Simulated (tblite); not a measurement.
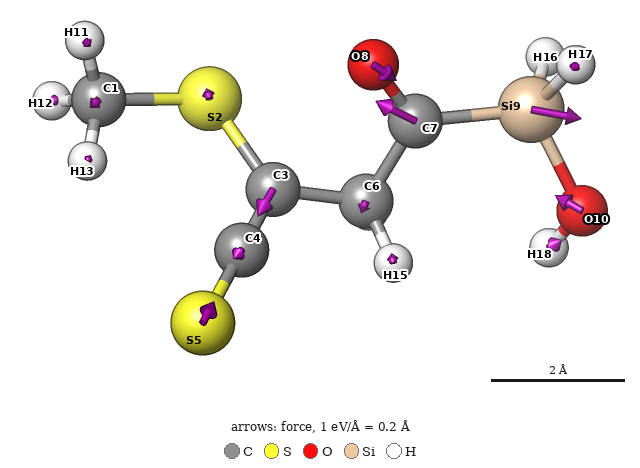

Starting geometry of C5H8O2S2Si with the computed forces as purple arrows. A ball-and-stick model, seen at a tilt.

All numbers below come from GFN2-xTB geometry optimisation, gas phase (tblite 0.8.0). 

What follows when this structure is relaxed?

Answer. It isn't relaxed: the largest force vector, on the Si atom, is 3.95 eV/Å. The final displacements have little in common with the starting forces (cosine between the two patterns 0.17). After 253 geometry steps the energy has fallen by 104.9 kJ/mol. An H atom moves most after the best rigid fit: 1.83 Å. Largest moves by element: H 1.83 Å, S 1.56 Å, O 0.95 Å, C 0.68 Å, Si 0.36 Å. Among the contacts that change: O–Si 1.732 → 1.624 Å, C–Si 1.811 → 1.919 Å, C–S 1.621 → 1.559 Å, C–S 1.759 → 1.799 Å. Bond angles that change, for instance: Si–O–H 110.8° → 123.1°, C–C–C 117.4° → 128.9°, C–S–C 111.8° → 100.8°. Among other motions, groups turn about O–Si by about 130°, C–S by about 75°, C–S by about 75°. The run took 2.2 s on 1 thread of Arm Neoverse V2 (shared host).
